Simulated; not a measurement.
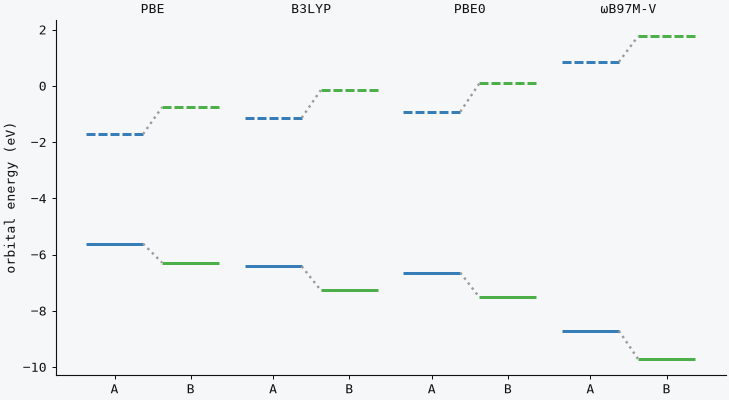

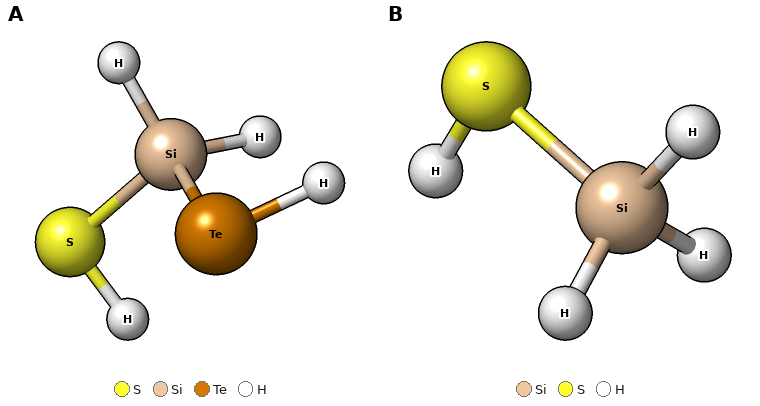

One change: A, SiH₄TeS (SMILES S[SiH2][TeH]), becomes B, SiH₄S (SMILES [SiH3]S). TeH on Si is replaced by H. HOMO (solid) and LUMO (dashed) computed in def2-TZVPP at PBE0-D4/def2-TZVP geometries, both minima by their frequencies, gas phase. Empty levels above zero depend strongly on the basis.

### What does the change do to HOMO and LUMO?

PBE: the HOMO falls by 0.67 eV, the LUMO rises by 0.96 eV, and the separation goes from 3.90 to 5.53 eV. B3LYP: the HOMO falls by 0.85 eV, the LUMO rises by 0.98 eV, and the separation goes from 5.28 to 7.11 eV. PBE0: the HOMO falls by 0.87 eV, the LUMO rises by 1.01 eV, and the separation goes from 5.73 to 7.60 eV. ωB97M-V: the HOMO falls by 1.00 eV, the LUMO rises by 0.91 eV, and the separation goes from 9.57 to 11.47 eV.

### Do the functionals agree on the effect?

They agree on the direction for both levels; the HOMO shift lies between −1.00 and −0.67 eV and the LUMO shift between 0.91 and 1.01 eV, while the separations themselves differ by up to 5.9 eV between functionals.

Note: core potentials past krypton; spin-orbit coupling is left out, and with Te it can shift these values.
